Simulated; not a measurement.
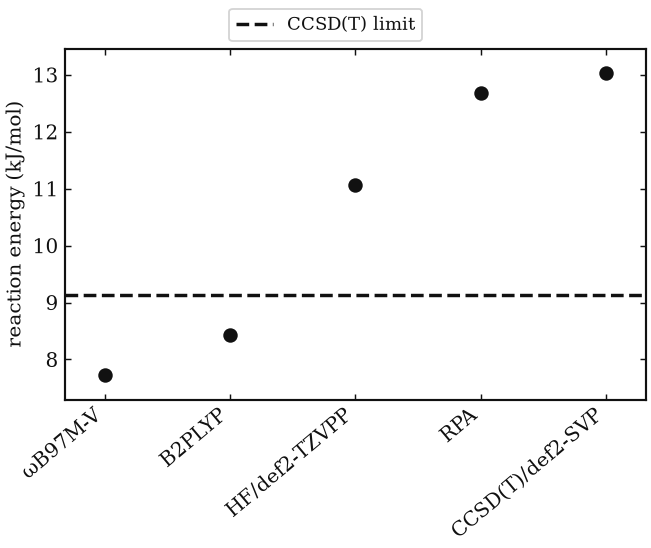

Electronic reaction energy of CH₇BFGeN (B[NH][GeH]([CH3])[F]) + CH₅BFN (CB(N)F) → CH₄F₂Ge ([CH3][GeH]([F])[F]) + CH₈B₂N₂ (BNB(C)N) (SMILES in brackets) at several levels (functionals in def2-TZVPP unless a basis is named), isolated molecules at PBE0-D4 triple-zeta geometries, minima by their frequencies, no zero-point or thermal terms. The line is frozen-core CCSD(T) at the basis limit (MP2 extrapolated from triple and quadruple zeta, plus CCSD(T) less MP2 in a smaller set). B2PLYP and RPA hold a correlation term that converges slowly with the basis, so part of the distance to the limit is basis error. No dispersion term is added to B2PLYP. The distance of CCSD(T)/def2-SVP to the limit includes basis error.

What range do the values span, the line included?

Answer. From 7.7 kJ/mol (ωB97M-V) to 13.0 kJ/mol (CCSD(T)/def2-SVP).

Which level comes closest to the line (CCSD(T) limit), and which misses most?

Answer. Closest B2PLYP (8.4 kJ/mol), against 9.1 kJ/mol; farthest CCSD(T)/def2-SVP (13.0 kJ/mol).

Known limits of this run: no scalar relativity up to krypton; outer-core shells are correlated without core-valence functions, which makes the correlated values less sure; one conformer of each flexible molecule.
